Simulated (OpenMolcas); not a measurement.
# C2H2F3I (SMILES FC(F)(F)CI) at S12h/def2-TZVP (core potential)

What is the vertical singlet–triplet gap of C2H2F3I at S12h/def2-TZVP (core potential)? 

The calculation is run with OpenMolcas 26.06.

### Step 1. The system as given

The species is C2H2F3I (8 atoms), meant as a singlet with charge 0. As SMILES, `FC(F)(F)CI`. Geometry: relaxed at GFN2-xTB.

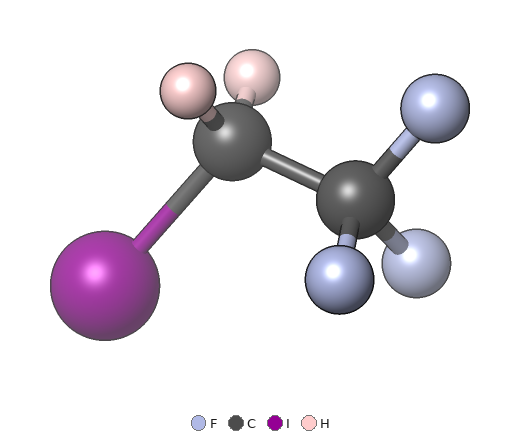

The structure, seen from a chosen angle (fluorine light blue, carbon dark grey, iodine purple, hydrogen pink).

### Step 2. A single-point energy at S12h/def2-TZVP (core potential)

Input file job.inp:

```
>>> EXPORT MOLCAS_PRINT=2
&gateway
baslib = $CurrDir
coord
8
bohr
F     -1.18905347    -1.94044637     2.35159409
C      0.45292956    -1.23533286     0.56996030
F      2.66545870    -0.82397728     1.71220525
F      0.78223323    -3.24369600    -0.95083460
C     -0.44911231     1.00990744    -0.94429614
I     -0.97912380     4.20972399     1.45357734
H     -2.24684657     0.54713240    -1.82934937
H      0.96355245     1.47668869    -2.36287575
basis = def2-TZVP
group = NoSym
&seward
&scf
ksdft = S12H
prorbitals = 1 1
```

The basis set def2-TZVP is read from a file made from the Basis Set Exchange's data (not shown).

The run is started by

```sh
$ export MOLCAS_MEM=1860
$ pymolcas job.inp > job.log
```

The log of the run:

```text
--- Start Module: gateway ---
[...]
--- Stop Module: gateway /rc=_RC_ALL_IS_WELL_ ---
--- Start Module: seward ---
[...]
      Basis functions          217
--- Stop Module: seward /rc=_RC_ALL_IS_WELL_ ---
[...]
--- Start Module: scf ---
[...]
       Convergence after  13 Iterations
[...]
::    Total KS-DFT energy                            -674.9058514663
[...]
      Total spin, S                                     0.0000000000
[...]
      Total electronic charge=   66.000000
      Total            charge=   -0.000000
[...]
      Dipole Moment (debye):
      Origin of the operator (angstrom)=   -0.2082    1.0573    0.5921
                   X= -5.0146E-01               Y=  8.3462E-01               Z= -1.5596E+00           Total=  1.8386E+00
      Quadrupole Moment (debye*angstrom):
[...]
--- Stop Module: scf /rc=_RC_ALL_IS_WELL_ ---
[...]
```

Run time: 2.1 min. Hardware: 1 thread of Arm Neoverse V2, shared host; peak memory 1.8 GiB.

### Step 3. The triplet at the same level

Input file job.input:

```
&GATEWAY
  BasLib = $CurrDir
  Coord
  8
  bohr
  F     -1.18905347    -1.94044637     2.35159409
  C      0.45292956    -1.23533286     0.56996030
  F      2.66545870    -0.82397728     1.71220525
  F      0.78223323    -3.24369600    -0.95083460
  C     -0.44911231     1.00990744    -0.94429614
  I     -0.97912380     4.20972399     1.45357734
  H     -2.24684657     0.54713240    -1.82934937
  H      0.96355245     1.47668869    -2.36287575
  Basis = def2-TZVP
  Group = NoSym

&SEWARD

&SCF
  UHF
  Spin = 3
  KSDFT = S12H
  PrOrbitals = 1 1
```

The basis set def2-TZVP is read from a file made from the Basis Set Exchange's data (not shown).

The run is started by

```sh
$ export MOLCAS_MEM=1860
$ pymolcas job.input > job.log
```

The log of the run:

```text
--- Start Module: gateway ---
[...]
--- Stop Module: gateway /rc=_RC_ALL_IS_WELL_ ---
--- Start Module: seward ---
[...]
      Basis functions          217
--- Stop Module: seward /rc=_RC_ALL_IS_WELL_ ---
[...]
--- Start Module: scf ---
[...]
       Convergence after  19 Iterations
[...]
::    Total KS-DFT energy                            -674.7510972801
[...]
      Total spin, S                                     1.0019639922
[...]
      Total electronic charge=   66.000000
      Total            charge=   -0.000000
[...]
      Dipole Moment (debye):
      Origin of the operator (angstrom)=   -0.2082    1.0573    0.5921
                   X= -6.9852E-01               Y=  1.7568E+00               Z= -1.1378E+00           Total=  2.2066E+00
      Quadrupole Moment (debye*angstrom):
[...]
--- Stop Module: scf /rc=_RC_ALL_IS_WELL_ ---
[...]
```

It took 3.2 min on 1 thread of Arm Neoverse V2, shared host; peak memory 1.8 GiB.

### Step 4. Summary of results

Level: S12h/def2-TZVP (core potential).

```
                                        quantity          value
                           singlet: total energy  -674.90585 Eh
                          singlet: dipole moment         1.84 D
                            singlet: HOMO energy       -7.77 eV
                            singlet: LUMO energy       -1.40 eV
                          singlet: HOMO–LUMO gap        6.37 eV
                           triplet: total energy  -674.75110 Eh
                          triplet: dipole moment         2.21 D
     triplet: HOMO energy (highest over α and β)       -3.79 eV
                                   triplet: ⟨S²⟩          2.006
vertical energy of the triplet above the singlet       4.211 eV
```

**Reading.** At this shape the triplet lies 4.21 eV (97 kcal/mol) above the singlet. Mulliken charges (singlet) run from -0.25 on C5 to +0.47 on C2; they depend strongly on the basis.
